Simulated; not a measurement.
## ZnCdTeSe (zincblende [001] superlattice): the gap up the ladder of methods

Aim: the gap of ZnCdTeSe (zincblende [001] superlattice) at several levels of theory on one structure, with the time that each takes.

Calculated with an electronic-structure code; density functionals, hybrids and G0W0, plane waves, PAW.

## 1. Set-up

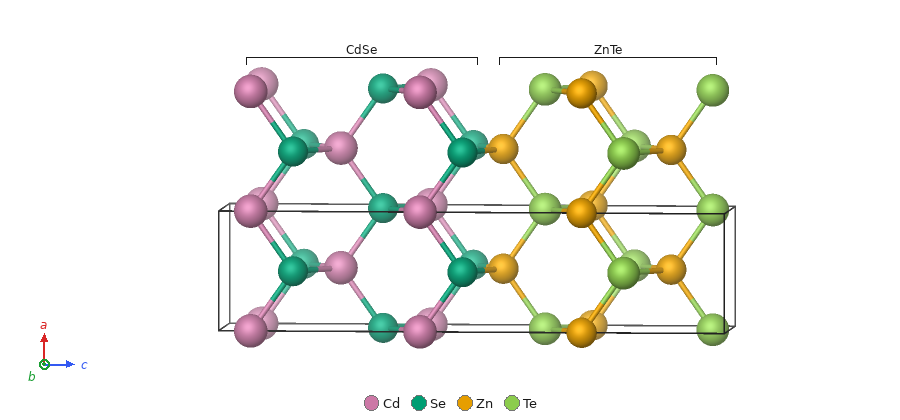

The starting structure, seen from the side, with the c axis across the page (cadmium pink, selenium teal, zinc orange, tellurium green). 2×1×1 cells are drawn. Some periodic images of atoms are drawn too.

The cell holds 12 atoms: 3 Cd, 3 Se, 3 Zn and 3 Te. Its edges and angles: a = 4.249 Å, b = 4.236 Å, c = 17.996 Å, α = 90.0°, β = 90.0°, γ = 90.0°. It derives from CdSe. Regions: CdSe, 6 atoms (3 Cd and 3 Se); ZnTe, 6 atoms (3 Zn and 3 Te). The structure's axis is c.

The structure was relaxed with LDA. The runs that relaxed it are not among those shown. Spin-orbit coupling is left out unless a step names it. The default PAW set here is soft_2. Its files were made with PBE.

## 2. LDA on the 6×6×2 mesh

Levels along a band path and on the mesh show where this functional puts the band edges.

This step: DFT, LDA, plane waves, PAW.

File input.yaml:

```yaml
crystal:
  lattice:
    - [4.2492964036, 0.0, 0.0]
    - [0.0, 4.236069047, 0.0]
    - [0.0, 0.0, 17.9959569019]
  atoms:
    - { symbol: Cd, position: [0.0, 0.0, 0.0467697432] }
    - { symbol: Se, position: [0.5, 0.0, 0.1303222771] }
    - { symbol: Cd, position: [0.5, 0.5, 0.2144357046] }
    - { symbol: Se, position: [0.0, 0.5, 0.2976188101] }
    - { symbol: Cd, position: [0.0, 0.0, 0.3815426286] }
    - { symbol: Se, position: [0.5, 0.0, 0.4653665666] }
    - { symbol: Zn, position: [0.5, 0.5, 0.5355704829] }
    - { symbol: Te, position: [0.0, 0.5, 0.6180159297] }
    - { symbol: Zn, position: [0.0, 0.0, 0.7010753836] }
    - { symbol: Te, position: [0.5, 0.0, 0.7839960361] }
    - { symbol: Zn, position: [0.5, 0.5, 0.8674105993] }
    - { symbol: Te, position: [0.0, 0.5, 0.9496250356] }
kpoints:
  mp_grid: { grid: [6, 6, 2] }
  band_path:
    path:
      - [[0.0, 0.0, 0.0], [0.5, 0.0, 0.0], [0.5, 0.5, 0.0], [0.0, 0.5, 0.0], [0.0, 0.0, 0.0], [0.0, 0.0, 0.5], [0.5, 0.0, 0.5], [0.5, 0.5, 0.5], [0.0, 0.5, 0.5], [0.0, 0.0, 0.5]]
      - [[0.5, 0.0, 0.0], [0.5, 0.0, 0.5]]
      - [[0.0, 0.5, 0.0], [0.0, 0.5, 0.5]]
      - [[0.5, 0.5, 0.0], [0.5, 0.5, 0.5]]
    npoints: 10
hamiltonian:
  xc: lda
scf:
  occupations: { method: fermi_dirac, width: 0.02 }
  n_extra_bands: 8
output:
  eigenvalues: true
  write_density: true
  write_potential: true
  elf: true
  volumetric_format: npy
```

Launch:

```
$ dft run input.yaml --threads 3 --pin off --max-ram 92160MiB --backend cuda --events-out ev --progress --plain --runs-dir out --devices 1 --max-vram 13GiB
```

Numbers of over 12 decimals in the logs are rounded to 6 here.

The program printed:

```text
scf.n_extra_bands = 8 over 96 filled bands (N_el = 192.0): the run solves 104 bands
GPUs: using 1 of 1 available (devices: 1).
Engine: dft, x86_64-unknown-linux-gnu
Pseudopotentials: kind: paw
Pseudopotential: Cd, paw, valence charge 20, recommended cutoff 420 eV (normal), Cd.paw
Pseudopotential: Se, paw, valence charge 16, recommended cutoff 420 eV (normal), Se.paw
Pseudopotential: Zn, paw, valence charge 12, recommended cutoff 420 eV (normal), Zn.paw
Pseudopotential: Te, paw, valence charge 16, recommended cutoff 420 eV (normal), Te.paw
Functional definition: SPW92
  exchange = slater_x
  correlation = pw_c
device memory: the entry about to start is reckoned to put 6.8 GiB on a device that reports 57.1 GiB free (of which the cap on the GPU budget leaves the run 13.0 GiB)
GPU FFT provider: cuFFT
GPU libraries: cuBLAS 13.8.2, cuFFT 12.4.0, cuSOLVER 12.3.4
Crystal: 12 atoms, lattice volume = 323.933 Å³
Basis set: ecut = 420 eV, 6269 PW (Γ)
Bands: 104, of which v1, the nominal top of the filled ones, is band 96 counted from 1 (95 counted from 0)
Symmetry: 4 space group operations
Space group: Pmm2 (ITA 25), of the structure as read, at distance tolerance 6.9e-5 Å
k-points: 32 of 72
Non-local potential: Cd, projectors of the file, l = 0: 3, l = 1: 2, l = 2: 2, l = 3: 1
Non-local potential: Se, projectors of the file, l = 0: 2, l = 1: 2, l = 2: 3, l = 3: 1
Non-local potential: Zn, projectors of the file, l = 0: 2, l = 1: 2, l = 2: 3, l = 3: 1
Non-local potential: Te, projectors of the file, l = 0: 2, l = 1: 2, l = 2: 2, l = 3: 2
PAW form: soft (Blöchl's): semilocal exchange-correlation on the pseudo side does not see the compensation charge
PAW frozen core: Cd, regenerated for the run's functional, and the local potential with it (the file was generated under x = pbe(κ = 0.804, μ = 0.219515), c = pbe(β = 0.066725))
PAW frozen core: Se, regenerated for the run's functional, and the local potential with it (the file was generated under x = pbe(κ = 0.804, μ = 0.219515), c = pbe(β = 0.066725))
PAW frozen core: Zn, regenerated for the run's functional, and the local potential with it (the file was generated under x = pbe(κ = 0.804, μ = 0.219515), c = pbe(β = 0.066725))
PAW frozen core: Te, regenerated for the run's functional, and the local potential with it (the file was generated under x = pbe(κ = 0.804, μ = 0.219515), c = pbe(β = 0.066725))
PAW one-centre angular grid: Cd, 590 points (default); XC on 64 Gauss nodes
PAW one-centre angular grid: Se, 590 points (default); XC on 64 Gauss nodes
PAW one-centre angular grid: Zn, 590 points (default); XC on 64 Gauss nodes
PAW one-centre angular grid: Te, 590 points (default); XC on 64 Gauss nodes
Initial density: superposition of atomic densities (neutral atoms: chi_scale 0, normalization atom), corrected by the library's trained network
Initial wavefunctions: pseudopotential atomic-orbital guess
GPU buffer pool allocated for 112500 grid points (all kernels)
GPU transforms: local potential and band sums: pruned to the plane-wave sphere, on 30×30×125
Functional: x = slater, c = lda
SCF iter   1: F=—  HF=-70729.435234 eV  |F-HF|=—  |Δ(HF+E_count)|=         —  Δρ=6.11e-3  dr2=9.43e-2  ethr=1.77e-3  ⟨swp⟩=6.1  Hψ=12348  notcnv=0
preconditioner: auto → Resta (q_TF=auto, 2.501 Å⁻¹)  ε∞=6.0  [insulator: Δε(μ)=0.534 eV  Ē_g=9.625 eV  σ=0.020 eV  W_gap=1.00  n_scr=86 (ndim 8)  ℏωp=21.4 eV  f_vac=0.143  D(μ)=0.00/eV (n_scr^D=0)  ε∞_Penn≈6.0]
SCF iter   2: F=—  HF=-70729.409024 eV  |F-HF|=—  |Δ(HF+E_count)|=   2.62e-2  Δρ=2.63e-3  dr2=1.75e-2  ethr=4.91e-5  ⟨swp⟩=2.1  Hψ=5868  notcnv=0  defer=82
SCF iter   3: F=—  HF=-70729.408147 eV  |F-HF|=—  |Δ(HF+E_count)|=   8.77e-4  Δρ=1.13e-3  dr2=2.86e-3  ethr=9.10e-6  ⟨swp⟩=2.0  Hψ=4510  notcnv=0  defer=82
SCF iter   4: F=—  HF=-70729.409301 eV  |F-HF|=—  |Δ(HF+E_count)|=   1.15e-3  Δρ=5.41e-4  dr2=7.41e-4  ethr=1.49e-6  ⟨swp⟩=2.0  Hψ=4495  notcnv=0  defer=82
SCF iter   5: F=—  HF=-70729.407117 eV  |F-HF|=—  |Δ(HF+E_count)|=   2.18e-3  Δρ=1.44e-4  dr2=8.47e-5  ethr=3.86e-7  ⟨swp⟩=2.0  Hψ=4468  notcnv=0  defer=82
SCF iter   6: F=—  HF=-70729.409024 eV  |F-HF|=—  |Δ(HF+E_count)|=   1.91e-3  Δρ=5.06e-5  dr2=1.18e-5  ethr=4.41e-8  ⟨swp⟩=2.1  Hψ=4376  notcnv=0  defer=82
SCF iter   7: F=—  HF=-70729.409028 eV  |F-HF|=—  |Δ(HF+E_count)|=   4.84e-6  Δρ=2.19e-5  dr2=1.69e-6  ethr=6.15e-9  ⟨swp⟩=2.0  Hψ=5930  notcnv=0  defer=82
SCF iter   8: F=—  HF=-70729.409028 eV  |F-HF|=—  |Δ(HF+E_count)|=   1.35e-7  Δρ=1.33e-5  dr2=4.03e-7  ethr=8.79e-10  ⟨swp⟩=2.0  Hψ=5932  notcnv=0  defer=82
SCF iter   9: F=-70729.409028 eV  HF=-70729.409028 eV  |F-HF|=3.56e-8  |Δ(HF+E_count)|=   6.93e-8  Δρ=4.48e-6  dr2=5.75e-8  ethr=5.21e-11  ⟨swp⟩=7.8  Hψ=10824  notcnv=0
SCF 1 converged in 9 iterations: F = -70729.409028 eV  dr2 = 5.75e-8
[...]
device memory: the entry about to start is reckoned to put 6.1 GiB on a device that reports 58.6 GiB free (of which the cap on the GPU budget leaves the run 13.0 GiB)
NSCF: frozen V_eff on 124 k-points
SCF converged after 9 iterations
Free energy (F): -70729.409028 eV
Harris-Foulkes:  -70729.409028 eV  (|F-HF|=3.56e-8)
Internal energy: -70729.409028 eV  (E = F + TS)
E sigma→0 (E₀):  -70729.409028 eV
Entropy (-TS):   -0.000000 eV (-0.000 meV/atom)
Fermi energy:    8.026977 eV
--- Per-component energies (eV) ---
  E_band       = -3461.666326
  E_kinetic    = 2818.525079
  E_local      = -30746.015019  (includes V_loc(G=0)·N_el)
  E_nonlocal   = -710.197738
  E_hartree    = 14969.100818
  E_xc         = -1617.470621
  E_vxc        = -1437.536317  (∫ρ·V_xc dr)
  E_paw        = -36121.644342  (= ΣΔE_a)
  E_vpaw       = -3324.645063  (= ΣTr[D̂ρ^β])
  E_aug_tail   = -0.003281  (compensation charges beyond the density's cutoff)
  E_ewald      = -19337.363125
  E_core_change = 15.659201  (= ΣΔE_core)
  E_smearing   = -0.000000  (= −TS)
  E_closure    = -0.000000  (closes the sum)
  Σ components = -70729.409028   (vs F -70729.409028, Δ=0.00e0)
--- Band table (eV; the first three rows and the last of 32) ---
  k-point 0: bands = [... 92 lower, 6.9382, 7.5191, 7.6441, 7.7677, 8.2824, 9.8790, 10.0380, 10.0856, ... 4 higher]
  k-point 1: bands = [... 92 lower, 7.1567, 7.1856, 7.5615, 7.7182, 8.9906, 9.3004, 9.9770, 10.0446, ... 4 higher]
  k-point 2: bands = [... 92 lower, 6.9084, 6.9562, 7.2803, 7.5599, 9.2957, 9.9952, 10.2185, 10.3058, ... 4 higher]
  k-point 31: bands = [... 92 lower, 5.2816, 5.3110, 5.3500, 5.4219, 10.3964, 10.4148, 10.4538, 10.5371, ... 4 higher]
```

The job ended after 19 s (1 × NVIDIA H100 80GB HBM3 (shared by 6 runs) with 3 threads of AMD EPYC 7R13 (Zen 3), shared host; peak memory 1.4 GiB; 19 s of CPU time).

In the SCF lines HF is the Harris–Foulkes energy and dr2 the Hartree energy of the density residual, in eV; the loop may stop once dr2 is under the threshold and the program's other checks hold. Hψ counts applications of the Hamiltonian.

This step gave:

```
filled bands         : 96
gap                  : 0.5147 eV
valence top at       : Γ
conduction bottom at : Γ
least direct gap     : 0.5147 eV
```

Over mesh and path the gap is 0.515 eV, direct, at k = Γ.

## 3. LDA+SOC on the 6×6×2 mesh

This run has two-component orbitals with spin-orbit coupling.

This step: DFT, LDA with spin-orbit coupling, plane waves, PAW.

input.yaml, the sections that differ from step 2:

```yaml
kpoints:
  mp_grid: { grid: [6, 6, 2] }
  band_path:
    path:
      - [0.0, 0.0, 0.0]
      - [0.5, 0.0, 0.0]
      - [0.5, 0.5, 0.0]
      - [0.0, 0.5, 0.0]
      - [0.0, 0.0, 0.5]
      - [0.5, 0.0, 0.5]
      - [0.5, 0.5, 0.5]
      - [0.0, 0.5, 0.5]
    npoints: 1
scf:
  occupations: { method: fermi_dirac, width: 0.02 }
  n_extra_bands: 16
magnetization:
  noncollinear: true
  spin_orbit: true
output:
  eigenvalues: true
# crystal, hamiltonian: as in step 2
```

The program printed:

```text
[...]
GPUs: using 1 of 1 available (devices: 1).
[...]
non-collinear run that drives no moment, with spin-orbit: no starting moment large enough to seed its density (crystal.atoms[].spin), no starting occupations that ask for one, no magnetisation constraint and no magnetic field, so the semilocal B_xc is pinned to zero
[...]
GPU FFT provider: cuFFT
GPU libraries: cuBLAS 13.8.2, cuFFT 12.4.0, cuSOLVER 12.3.4
Crystal: 12 atoms, lattice volume = 323.933 Å³
Basis set: ecut = 420 eV, 6269 PW (Γ)
Bands: 208, of which v1, the nominal top of the filled ones, is band 192 counted from 1 (191 counted from 0)
Symmetry: 4 space group operations + 4 with time reversal
[...]
k-points: 32 of 72
Projection manifold: j_resolved (fully-relativistic pseudo-atomic orbitals)
[...]
GPU buffer pool allocated for 112500 grid points (all kernels)
[...]
site 7: m = (+0.0000, +0.0000, +0.0000) μB, |m| = 0.0000 μB  (R = 1.07 Å)
  site 8: m = (+0.0000, +0.0000, +0.0000) μB, |m| = 0.0000 μB  (R = 1.07 Å)
  site 9: m = (+0.0000, +0.0000, +0.0000) μB, |m| = 0.0000 μB  (R = 1.07 Å)
  site 10: m = (+0.0000, +0.0000, +0.0000) μB, |m| = 0.0000 μB  (R = 1.07 Å)
  site 11: m = (+0.0000, +0.0000, +0.0000) μB, |m| = 0.0000 μB  (R = 1.07 Å)
Free energy (F): -70745.658918 eV
[...]
Internal energy: -70745.658915 eV  (E = F + TS)
E sigma→0 (E₀):  -70745.658917 eV
Entropy (-TS):   -0.000003 eV (-0.000 meV/atom)
Fermi energy:    8.130194 eV
[...]
--- Band table (eV; the first three rows and the last of 32) ---
  k-point 0: bands = [... 188 lower, 7.7809, 7.7809, 7.9687, 7.9687, 8.2910, 8.2910, 9.8841, 9.8841, ... 12 higher]
  k-point 1: bands = [... 188 lower, 7.4421, 7.4421, 7.9020, 7.9020, 9.0292, 9.0292, 9.3078, 9.3078, ... 12 higher]
  k-point 2: bands = [... 188 lower, 7.2223, 7.2841, 7.6699, 7.6877, 9.3061, 9.3074, 9.9759, 10.0192, ... 12 higher]
  k-point 31: bands = [... 188 lower, 5.4647, 5.4647, 5.5403, 5.5403, 10.3897, 10.3897, 10.4104, 10.4104, ... 12 higher]
[key lines of the parts left out:]
SCF converged after 11 iterations
Magnetization: |M| = 0.0000 μB,  M = (+0.0000, +0.0000, +0.0000) μB
```

The job ended after 21 s (1 × NVIDIA H100 80GB HBM3 (shared by 6 runs) with 3 threads; peak memory 1.5 GiB; 25 s of CPU time).

This step gave:

```
gap                  : 0.3222 eV
valence top at       : Γ
conduction bottom at : Γ
least direct gap     : 0.3222 eV
```

Over mesh and listed points the gap is 0.322 eV, direct, at k = Γ. LDA+SOC against LDA: 0.322 − 0.515 = −0.193 eV, with the same mesh, set of files (read in its fully relativistic form for the spin-orbit run) and cutoff, and both edges at the same k points. The spin-orbit run sees mesh and listed points alone, so its gap is an upper bound: the coupling can move an edge off these points, the more so as this crystal has no centre of inversion, and the change over the zone, its sign included where it is small, is not known.

## 4. HSE06 on the 4×4×2 mesh

HSE06 mixes in a quarter of exact exchange at short range.

This step: DFT, HSE06, plane waves, PAW.

input.yaml, as its differences from that of step 3:

```diff
@@ -19,3 +19,3 @@
 kpoints:
-  mp_grid: { grid: [6, 6, 2] }
+  mp_grid: { grid: [4, 4, 2] }
   band_path:
@@ -32,9 +32,6 @@
 hamiltonian:
-  xc: lda
+  xc: hse06
 scf:
-  occupations: { method: fermi_dirac, width: 0.02 }
-  n_extra_bands: 16
-magnetization:
-  noncollinear: true
-  spin_orbit: true
+  occupations: { method: fixed }
+  n_extra_bands: 8
 output:
```

The program printed:

```text
[...]
GPUs: using 1 of 1 available (devices: 1).
[...]
davidson cushion auto → on  (no smearing: the cushion is to keep the highest requested band from converging to the state above it; pin scf.eigensolver.cushion to override)
[...]
GPU FFT provider: cuFFT
GPU libraries: cuBLAS 13.8.2, cuFFT 12.4.0, cuSOLVER 12.3.4
Crystal: 12 atoms, lattice volume = 323.933 Å³
Basis set: ecut = 420 eV, 6269 PW (Γ)
[...]
Fermi energy:    7.593780 eV
[...]
--- Band table (eV; the first three rows and the last of 18) ---
  k-point 0: bands = [... 92 lower, 6.7103, 7.3138, 7.4498, 7.5938, 9.2358, 10.6323, 10.7865, 10.8651, ... 4 higher]
  k-point 1: bands = [... 92 lower, 6.9030, 6.9206, 7.3779, 7.5511, 9.7177, 10.2235, 10.7073, 10.7969, ... 4 higher]
  k-point 2: bands = [... 92 lower, 6.6813, 6.7418, 6.9154, 7.2464, 10.4247, 10.6708, 11.1765, 11.3459, ... 4 higher]
  k-point 17: bands = [... 92 lower, 4.9715, 4.9815, 5.0246, 5.1317, 11.0730, 11.0920, 11.2307, 11.2413, ... 4 higher]
[key lines of the parts left out:]
Free energy (F): -72103.510920 eV
```

The job ended after 1.9 min (1 × NVIDIA H100 80GB HBM3 (shared by 6 runs) with 3 threads; peak memory 2.3 GiB).

This step gave:

```
gap                     : 1.642 eV
valence top at          : Γ
conduction bottom at    : Γ
least direct gap        : 1.642 eV
exact-exchange fraction : 0.25
```

Over mesh and listed points the gap is 1.642 eV, direct, at k = Γ. HSE06 against LDA: 1.642 − 0.515 = +1.127 eV. The runs also differ in mesh (6×6×2 and 4×4×2), so how much of this comes from the functional alone is not known.

## 5. G0W0@LDA, 4×4×2 mesh, 966 empty bands, screening to 120 eV

G0W0 replaces the xc potential by a self-energy built once from the orbitals of the start. Levels are corrected in the window of bands that the input names, at points of the mesh.

This step: G0W0 on LDA, plane waves, PAW.

input.yaml, as its differences from that of step 4:

```diff
@@ -20,19 +20,11 @@
   mp_grid: { grid: [4, 4, 2] }
-  band_path:
-    path:
-      - [0.0, 0.0, 0.0]
-      - [0.5, 0.0, 0.0]
-      - [0.5, 0.5, 0.0]
-      - [0.0, 0.5, 0.0]
-      - [0.0, 0.0, 0.5]
-      - [0.5, 0.0, 0.5]
-      - [0.5, 0.5, 0.5]
-      - [0.0, 0.5, 0.5]
-    npoints: 1
 hamiltonian:
-  xc: hse06
+  xc: lda
 scf:
   occupations: { method: fixed }
-  n_extra_bands: 8
-output:
-  eigenvalues: true
+gw:
+  n_empty_bands: 966
+  ecut_chi: 120.0
+  qp_bands: [v4, c4]
+  qp_kpoints: band_edges
+  screening: { model: contour_deformation }
```

The program printed:

```text
GPUs: using 1 of 1 available (devices: 1).
[...]
GPU FFT provider: cuFFT
GPU libraries: cuBLAS 13.8.2, cuFFT 12.4.0, cuSOLVER 12.3.4
Crystal: 12 atoms, lattice volume = 323.933 Å³
Basis set: ecut = 420 eV, 6269 PW (Γ)
Bands: 116, of which v1, the nominal top of the filled ones, is band 96 counted from 1 (95 counted from 0)
Symmetry: 4 space group operations
[...]
k-points: 18 of 32
[...]
0   100     10.0871    -8.1559    -3.8120   -12.3085  0.7539    10.4412    10.4277  root
[...]
17    97     10.3993    -7.0879    -3.7301   -11.0581  0.7603    10.6446    10.6393  root
    17    98     10.4176    -6.9845    -3.7195   -10.9336  0.7603    10.6519    10.6471  root
    17    99     10.4584    -8.8999    -3.8932   -13.1635  0.7519    10.8457    10.8288  root
    17   100     10.5374    -6.9940    -3.7969   -11.0777  0.7621    10.8324    10.8242  root
[key lines of the parts left out:]
SCF converged after 9 iterations
Free energy (F): -70729.270228 eV
Fermi energy:    7.779618 eV
```

Run time: 3.4 min. Hardware: 1 × NVIDIA H100 80GB HBM3 (shared by 6 runs) with 3 threads; peak memory 6.8 GiB; 6.2 min of CPU time.

Numbers from this step:

```
bands summed                                    : 1062
RPA ε∞ on this mesh (eigenvalues)               : 14.11, 19.85, 25.78
plane waves in the screening matrix             : 949
G0W0 gap over the corrected points              : 1.334 eV
k of the valence top                            : 0, 0, 0
k of the conduction bottom                      : 0, 0, 0
starting gap on the mesh                        : 0.5056 eV
Z at the valence top                            : 0.7404
Z at the conduction bottom                      : 0.7636
least direct G0W0 gap over the corrected points : 1.334 eV
```

Over 12 of 18 irreducible mesh points the G0W0 gap is 1.334 eV, direct, at k = Γ. The LDA gap of this run on the mesh is 0.506 eV. The two states that bound the G0W0 gap lie that far apart at the start, so the correction of the gap is 1.334 − 0.506 = +0.828 eV.

[end of part 1 of 2]

[Paths, hosts, dates, memory and timing lines, banners, echoed tables and standing remarks are left out of the program output.]

[Logs are printed without paths, hosts, clocks, repeated set-up lines and the standing remarks that a program may print on its own settings, such as how far it seeks lower states.]

[Runs of the session that timed out or met a known fault of the program may be left out.]

[Cells called generated may have been cut or substituted from an entry of the Crystallography Open Database or the Materials Project.]

[Hosts, paths, dates, database ids (printed as entryN), source tags and the programs' standing remarks are cut or masked in the printed files.]

[Where an RPA ε∞ is given, it is that of the G0W0 mesh and is not shown converged in it. Names of k-points follow the symmetry that the program found, which can be lower than the space group named. Band edges on a path are those of the sampled points; other points can move an edge, and change direct to indirect where valleys lie close.]

[Hybrid gaps are those of their k-mesh and are not shown converged in it.]
